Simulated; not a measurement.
# CH$_{8}$OSi: molecular dynamics (part 3 of 3)

CH$_{8}$OSi; RKS PBE0-D4/def2-SVP.

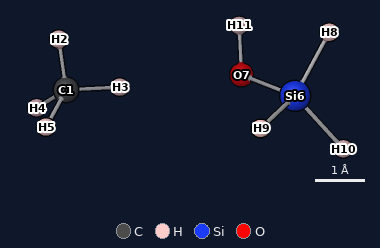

*The geometry at step 50 of the log (ball-and-stick view, seen at a tilt; atoms are numbered from 1 in the order of the input).*

Trajectory as extended XYZ, continued
```
11
Properties=species:S:1:pos:R:3:forces:R:3 step=39 time_fs=29.2 energy=-11079.95392 temperature=685.3
C     0.1056   -0.1237   -2.4428   -3.7143   3.0989   3.2465
H     0.4650    0.8685   -2.8787    0.0974  -0.9639   1.3917
H     0.1004   -0.3997   -1.2966    1.3407   1.0836  -1.9240
H     0.5011   -0.8760   -3.0164    0.6541  -2.4900  -1.6999
H    -1.0568    0.0157   -2.4563    1.6715  -0.7123  -0.9875
Si   -0.3916    0.1125    2.2172    0.8515   1.2866  -0.7603
O     0.8725   -0.2945    1.1879    0.9311  -0.1736  -0.3607
H     0.0498    1.4253    2.7326    0.0645   0.2224   0.8095
H    -1.6360    0.6029    1.5033    0.1955  -0.7802  -0.0855
H    -0.6843   -0.8962    3.2766    0.0509  -0.0566  -0.1939
H     1.7882    0.0954    1.0796   -2.1429  -0.5149   0.5642
11
Properties=species:S:1:pos:R:3:forces:R:3 step=40 time_fs=30.0 energy=-11080.14741 temperature=838.3
C     0.1047   -0.1232   -2.4416   -3.4768   3.1036   2.6865
H     0.4567    0.8788   -2.8654    0.0884  -1.0816   1.3226
H     0.1027   -0.3951   -1.3188    1.2542   0.9970  -1.3982
H     0.5004   -0.8808   -3.0058    0.8247  -2.4447  -1.7475
H    -1.0443   -0.0152   -2.4907    1.3551  -0.5584  -0.8363
Si   -0.3925    0.1095    2.2209    1.5532   1.3521  -0.4060
O     0.8702   -0.2877    1.1904   -0.7369  -0.9418  -0.1774
H     0.0732    1.4254    2.7412   -0.0473   0.0565   0.7298
H    -1.6045    0.5664    1.5326   -0.5044  -0.4560  -0.4994
H    -0.6920   -0.8879    3.2712    0.0610  -0.2322  -0.0111
H     1.7370    0.1128    1.0873   -0.3714   0.2055   0.3370
11
Properties=species:S:1:pos:R:3:forces:R:3 step=42 time_fs=31.5 energy=-11080.26435 temperature=891.7
C     0.0987   -0.1190   -2.4360   -1.5607   1.3094  -0.4227
H     0.4436    0.8820   -2.8255    0.1864  -0.8755   0.9377
H     0.1310   -0.3756   -1.3852    0.9767   0.5120   0.7278
H     0.5069   -0.9226   -3.0091    0.4287  -0.7478  -0.6908
H    -0.9970   -0.0881   -2.5721    0.0041  -0.1838  -0.5200
Si   -0.3932    0.1044    2.2286    3.0891   1.3143   0.5293
O     0.8636   -0.2743    1.1952   -4.5748  -3.1912   0.2111
H     0.1177    1.4239    2.7692   -0.2859  -0.2633   0.5392
H    -1.5526    0.4919    1.5809   -2.1224   0.2390  -1.4203
H    -0.7072   -0.8813    3.2603    0.0988  -0.5020   0.2908
H     1.6408    0.1557    1.1071    3.7601   2.3889  -0.1820
11
Properties=species:S:1:pos:R:3:forces:R:3 step=44 time_fs=33.0 energy=-11080.28883 temperature=896.6
C     0.0902   -0.1143   -2.4321    0.1777  -0.6624  -3.5969
H     0.4305    0.8705   -2.7709    0.4464  -0.1101   0.2471
H     0.1848   -0.3449   -1.4413    0.6830  -0.2198   3.2572
H     0.5184   -0.9743   -3.0240    0.0610   0.9585   0.3437
H    -0.9503   -0.1596   -2.6634   -1.3440   0.0456  -0.2107
Si   -0.3928    0.1006    2.2369    3.4433   1.3615   1.1837
O     0.8517   -0.2652    1.2008   -2.1914  -2.3347  -0.2352
H     0.1506    1.4168    2.8058   -0.5040  -0.4590   0.3520
H    -1.5471    0.4184    1.5982   -2.7756   0.5440  -1.7556
H    -0.7210   -0.8864    3.2575    0.1713  -0.5787   0.4115
H     1.6133    0.2448    1.1214    1.8322   1.4550   0.0034
11
Properties=species:S:1:pos:R:3:forces:R:3 step=45 time_fs=33.8 energy=-11080.33621 temperature=911.8
C     0.0854   -0.1126   -2.4328    0.5116  -1.5885  -3.8896
H     0.4253    0.8631   -2.7409    0.6000   0.4225  -0.1526
H     0.2167   -0.3301   -1.4481    0.4703  -0.3930   3.4706
H     0.5244   -0.9916   -3.0304    0.0305   1.4432   0.6172
H    -0.9360   -0.1936   -2.7106   -1.5938   0.1260  -0.0019
Si   -0.3920    0.0996    2.2417    2.8379   1.4359   1.1907
O     0.8445   -0.2623    1.2036    0.1819  -0.8977  -0.5888
H     0.1630    1.4101    2.8260   -0.5940  -0.4973   0.2763
H    -1.5667    0.3852    1.5926   -2.3756   0.4899  -1.5075
H    -0.7271   -0.8950    3.2586    0.2226  -0.5226   0.3825
H     1.6182    0.3036    1.1246   -0.2913  -0.0185   0.2031
11
Properties=species:S:1:pos:R:3:forces:R:3 step=46 time_fs=34.5 energy=-11080.36249 temperature=967.1
C     0.0804   -0.1112   -2.4358    0.6186  -2.5178  -3.0353
H     0.4236    0.8574   -2.7117    0.7132   0.9227  -0.5155
H     0.2526   -0.3177   -1.4357    0.0899  -0.3497   2.5494
H     0.5311   -1.0008   -3.0353    0.0606   1.7198   0.7633
H    -0.9298   -0.2264   -2.7571   -1.4696   0.2333   0.2843
Si   -0.3907    0.0994    2.2468    1.8403   1.4312   1.0489
O     0.8374   -0.2597    1.2062    1.9600   0.3504  -0.8698
H     0.1726    1.3995    2.8472   -0.6584  -0.4825   0.2199
H    -1.5999    0.3551    1.5800   -1.6097   0.3751  -1.0557
H    -0.7327   -0.9077    3.2627    0.2878  -0.3925   0.2766
H     1.6230    0.3627    1.1283   -1.8326  -1.2899   0.3338
11
Properties=species:S:1:pos:R:3:forces:R:3 step=48 time_fs=36.0 energy=-11080.24804 temperature=905.0
C     0.0711   -0.1120   -2.4456    0.7290  -3.0849  -0.4882
H     0.4368    0.8641   -2.6623    0.5078   0.9567  -0.8633
H     0.3278   -0.2946   -1.3771   -0.9586  -0.1397  -0.3169
H     0.5481   -0.9909   -3.0343    0.2634   1.6904   0.7237
H    -0.9375   -0.2884   -2.8416   -0.5418   0.5805   0.9918
Si   -0.3879    0.1006    2.2569   -0.3746   1.0451   0.6891
O     0.8258   -0.2532    1.2107    3.4762   1.7218  -1.1180
H     0.1831    1.3677    2.8956   -0.7028  -0.3248   0.1495
H    -1.6872    0.3045    1.5401    0.1264   0.1998  -0.0390
H    -0.7405   -0.9406    3.2776    0.4229  -0.0108  -0.0739
H     1.6051    0.4618    1.1442   -2.9478  -2.6341   0.3452
11
Properties=species:S:1:pos:R:3:forces:R:3 step=50 time_fs=37.5 energy=-11080.06179 temperature=811.3
C     0.0622   -0.1189   -2.4565    0.8440  -1.5282   1.0372
H     0.4576    0.8898   -2.6324   -0.1459  -0.0900  -0.8460
H     0.3868   -0.2710   -1.3271   -1.7163  -0.1773  -1.9026
H     0.5662   -0.9468   -3.0179    0.7243   0.8940   0.2236
H    -0.9548   -0.3382   -2.9015    0.2823   0.8984   1.5306
Si   -0.3859    0.1031    2.2674   -1.9252   0.2162   0.4769
O     0.8199   -0.2443    1.2147    2.9067   1.6247  -1.0066
H     0.1815    1.3267    2.9509   -0.6419  -0.0575   0.1228
H    -1.7689    0.2628    1.4958    1.2695   0.1891   0.6660
H    -0.7410   -0.9819    3.2939    0.5229   0.4023  -0.4561
H     1.5261    0.5115    1.1609   -2.1203  -2.3718   0.1543
11
Properties=species:S:1:pos:R:3:forces:R:3 step=51 time_fs=38.2 energy=-11079.99203 temperature=750.7
C     0.0581   -0.1236   -2.4609    0.7994  -0.4118   1.5144
H     0.4681    0.9026   -2.6248   -0.4806  -0.6074  -0.7987
H     0.4031   -0.2592   -1.3159   -1.9050  -0.2550  -2.1921
H     0.5796   -0.9160   -3.0082    1.0284   0.2881  -0.1476
H    -0.9626   -0.3554   -2.9191    0.5428   0.9807   1.6635
Si   -0.3858    0.1041    2.2730   -2.3898  -0.2108   0.4164
O     0.8186   -0.2391    1.2164    1.8125   0.7550  -0.8172
H     0.1777    1.3082    2.9809   -0.6037   0.0424   0.0905
H    -1.8010    0.2423    1.4788    1.5912   0.2266   0.8782
H    -0.7387   -1.0014    3.2995    0.5506   0.5571  -0.5907
H     1.4649    0.5168    1.1692   -0.9458  -1.3649  -0.0169
11
Properties=species:S:1:pos:R:3:forces:R:3 step=52 time_fs=39.0 energy=-11079.89358 temperature=675.2
C     0.0548   -0.1284   -2.4646    0.7124   0.6233   1.8313
H     0.4767    0.9118   -2.6218   -0.7545  -0.9685  -0.7508
H     0.4094   -0.2475   -1.3174   -1.9767  -0.3474  -2.2133
H     0.5991   -0.8839   -2.9991    1.3083  -0.3091  -0.5197
H    -0.9678   -0.3666   -2.9269    0.6939   0.9948   1.6896
Si   -0.3862    0.1049    2.2787   -2.6926  -0.6081   0.3676
O     0.8182   -0.2341    1.2175    0.1406  -0.9656  -0.5469
H     0.1731    1.2910    3.0108   -0.5638   0.1209   0.0478
H    -1.8249    0.2240    1.4668    1.7901   0.2734   1.0192
H    -0.7345   -1.0180    3.3028    0.5611   0.6661  -0.6807
H     1.3971    0.5136    1.1769    0.7812   0.5202  -0.2441
11
Properties=species:S:1:pos:R:3:forces:R:3 step=54 time_fs=40.5 energy=-11079.74568 temperature=613.0
C     0.0509   -0.1366   -2.4700    0.9107   1.5700   1.4953
H     0.4840    0.9120   -2.6291   -1.0444  -1.0893  -0.6506
H     0.3903   -0.2300   -1.3563   -1.7569  -0.5302  -1.4687
H     0.6639   -0.8284   -2.9929    1.2411  -0.7727  -0.7486
H    -0.9664   -0.3721   -2.9158    0.6354   0.8149   1.4101
Si   -0.3890    0.1058    2.2903   -2.9062  -1.2148   0.2521
O     0.8173   -0.2265    1.2187   -2.4601  -4.5601  -0.0484
H     0.1599    1.2583    3.0716   -0.4988   0.2390  -0.0528
H    -1.8428    0.1879    1.4571    1.9031   0.3944   1.1492
H    -0.7205   -1.0382    3.2980    0.5224   0.6961  -0.6855
H     1.2829    0.5249    1.1871    3.4537   4.4525  -0.6519
11
Properties=species:S:1:pos:R:3:forces:R:3 step=56 time_fs=42.0 energy=-11080.20646 temperature=882.6
C     0.0484   -0.1418   -2.4732    1.7968   0.9636  -0.4507
H     0.4640    0.8855   -2.6483   -0.9140  -0.3391  -0.5837
H     0.3371   -0.2238   -1.4242   -1.0248  -0.7079   0.5811
H     0.7557   -0.7867   -3.0003    0.1219  -0.3067  -0.2212
H    -0.9537   -0.3614   -2.8740    0.0122   0.3853   0.7176
Si   -0.3946    0.1068    2.3013   -2.5372  -1.4182   0.0501
O     0.8140   -0.2258    1.2188   -0.3217  -0.9370  -0.0132
H     0.1408    1.2278    3.1324   -0.4699   0.3285  -0.1371
H    -1.8160    0.1587    1.4686    1.6479   0.5332   1.0921
H    -0.6944   -1.0399    3.2737    0.3835   0.4259  -0.4217
H     1.2337    0.6138    1.1847    1.3053   1.0724  -0.6133
11
Properties=species:S:1:pos:R:3:forces:R:3 step=57 time_fs=42.8 energy=-11080.27376 temperature=909.3
C     0.0473   -0.1433   -2.4748    2.3749   0.3866  -1.6543
H     0.4429    0.8660   -2.6630   -0.6915   0.3220  -0.5622
H     0.3016   -0.2262   -1.4544   -0.5545  -0.7672   1.8996
H     0.8041   -0.7699   -3.0044   -0.5693  -0.0367   0.1137
H    -0.9437   -0.3529   -2.8481   -0.5638   0.0924   0.2489
Si   -0.3980    0.1074    2.3062   -2.1255  -1.3416  -0.0340
O     0.8117   -0.2267    1.2185    0.7997   1.4958  -0.0732
H     0.1289    1.2155    3.1628   -0.4723   0.3373  -0.1923
H    -1.7898    0.1484    1.4837    1.3726   0.5990   0.9744
H    -0.6754   -1.0366    3.2567    0.2851   0.1878  -0.2081
H     1.2235    0.6725    1.1796    0.1445  -1.2753  -0.5126
11
Properties=species:S:1:pos:R:3:forces:R:3 step=58 time_fs=43.5 energy=-11080.17252 temperature=851.0
C     0.0470   -0.1449   -2.4774    2.8867  -0.1534  -2.5404
H     0.4191    0.8476   -2.6809   -0.4408   1.0243  -0.5297
H     0.2631   -0.2322   -1.4743   -0.1534  -0.7741   2.9685
H     0.8488   -0.7524   -3.0069   -1.1521   0.1039   0.3664
H    -0.9364   -0.3438   -2.8223   -1.1406  -0.2016  -0.2172
Si   -0.4019    0.1077    2.3113   -1.5601  -1.1806  -0.0945
O     0.8097   -0.2272    1.2179    1.3939   3.0988  -0.1036
H     0.1138    1.2057    3.1914   -0.4706   0.3338  -0.2496
H    -1.7567    0.1418    1.5035    0.9705   0.6548   0.7815
H    -0.6532   -1.0317    3.2394    0.1794  -0.1042   0.0400
H     1.2146    0.7240    1.1721   -0.5129  -2.8017  -0.4215
11
Properties=species:S:1:pos:R:3:forces:R:3 step=60 time_fs=45.0 energy=-11080.05732 temperature=680.5
C     0.0497   -0.1494   -2.4855    3.1982  -0.7714  -1.8946
H     0.3681    0.8300   -2.7285   -0.1078   1.8251  -0.3031
H     0.1840   -0.2525   -1.4617    0.1663  -0.4500   2.4902
H     0.9112   -0.7171   -3.0053   -1.7706   0.0123   0.5681
H    -0.9436   -0.3245   -2.7775   -1.4777  -0.6126  -0.8126
Si   -0.4096    0.1079    2.3209   -0.0089  -0.8371   0.1439
O     0.8068   -0.2257    1.2163    1.5089   4.2138  -0.0771
H     0.0794    1.1943    3.2414   -0.4528   0.2788  -0.3770
H    -1.6798    0.1408    1.5555   -0.2949   0.7404   0.0977
H    -0.6102   -1.0264    3.2122    0.0176  -0.6354   0.4662
H     1.1835    0.7760    1.1461   -0.7783  -3.7639  -0.3017
```

The run was set up as follows.

Input file
```yaml
crystal:
  periodic: [false, false, false]
  atoms:
    - {symbol: C, position_ang: [0.010183, -0.037985, -2.318754]}
    - {symbol: H, position_ang: [0.629329, 0.685757, -2.848905]}
    - {symbol: H, position_ang: [0.488602, -0.311819, -1.378925]}
    - {symbol: H, position_ang: [-0.117697, -0.925930, -2.937907]}
    - {symbol: H, position_ang: [-0.965732, 0.402876, -2.114954]}
    - {symbol: Si, position_ang: [-0.361199, 0.197317, 2.002921]}
    - {symbol: O, position_ang: [0.893450, -0.512150, 1.201854]}
    - {symbol: H, position_ang: [0.044464, 1.490140, 2.619443]}
    - {symbol: H, position_ang: [-1.411425, 0.430265, 0.986556]}
    - {symbol: H, position_ang: [-0.886472, -0.682093, 3.083153]}
    - {symbol: H, position_ang: [1.676398, -0.736380, 1.705617]}
basis:
  gaussian: {orbitals: def2-SVP}
hamiltonian: {xc: pbe0, dispersion: d4}
md: {n_steps: 60, timestep: 0.75, temperature: 1500, ensemble: nvt_langevin, seed: 397, friction: 0.002, initial_velocities: maxwell_boltzmann}
```

Run as:
```bash
dft run in.yaml --threads 4 --pin off --events-out ev --progress --plain --max-ram 9574MiB
```

Key numbers

| quantity | value |
| --- | --- |
| outcome | finished |
| mean temperature over the second half | 782 K |
| trajectory | 60 steps, 45 fs |
| ensemble | nvt_langevin |
| temperature in the input | 1500 K |
| time step | 0.75 fs |
| potential energy (last step) | −11080.0573 eV |
| mean-field energy (last step) | −11079.9640 eV |
| dispersion energy (last step) | −0.0933 eV |
| SCF solution under orbital rotations (last step) | stable |
| largest force (length of the vector) (last step) | 4.476 eV/Å |
| dipole moment (last step) | 2.05 D |
| hardware | 4 threads of AMD EPYC, 31 GiB of memory available, shared host |
| wall time | 51 s (CPU time 3 min) |
| peak memory | 0.48 GiB |

Notes

So short a trajectory is not equilibrated. The logged temperature at the start can lie below the typed one, since it is counted over all degrees of freedom. The mean temperature stays far from the 1500 K of the thermostat over the second half: the run isn't equilibrated.
